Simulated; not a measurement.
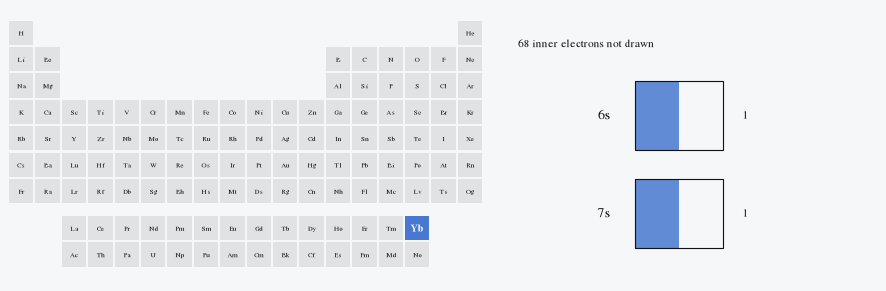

Figure 1. Left, the place of ytterbium in the periodic table; right, the outer shells as the input fills them: a box for each of the 2l + 1 orbitals, shaded by the share of the shell that is filled, with the electron count at the right.

# Run report: Yb, atomic calculation

Yb, configuration [Xe] 4f14 6s1 7s1. Level asked for: non-relativistic Kohn-Sham, TASK exchange with Perdew-Wang LDA correlation, spin-unpolarised, spherical densities, point nucleus (a radial solver).

## Input file
```
Z 70
configuration [Xe] 4f14 6s1 7s1
relativity non-relativistic
functional task,pw
spin unpolarised
nucleus point
```

Energies in input and log are in hartree, lengths in bohr.

Hardware: 1 CPU thread, shared host.

## The program's output
```
1s      1   2.0000       -2088.55027643
2s      1   2.0000        -339.87990621
2p      1   6.0000        -324.78577371
3s      1   2.0000         -76.34823650
3p      1   6.0000         -69.46190659
3d      1  10.0000         -56.60082911
4s      1   2.0000         -14.81900106
4p      1   6.0000         -11.99594071
4d      1  10.0000          -6.88396026
4f      1  14.0000          -0.41889071
5s      1   2.0000          -1.94622563
5p      1   6.0000          -1.18097597
6s      1   1.0000          -0.19839493
7s      1   1.0000          -0.04726262
Etot -13393.420997565423
Ekin 13388.220161545329
Encl -31891.247368934462
Eh 5387.647477686119
Exc -278.04126786240795
err 0.0005991084700827623
it 170
```

## Outcome

```tsv
quantity	value
outcome	not converged
total energy	−13393.4210 hartree
kinetic energy	13388.2202 hartree
electron–nucleus energy	−31891.2474 hartree
Hartree energy	5387.6475 hartree
exchange–correlation energy	−278.041268 hartree
SCF iterations	170
wall time	1.8 s
```

## Diagnosis

The run did not meet its convergence test in 170 iterations, so its last values are not results.
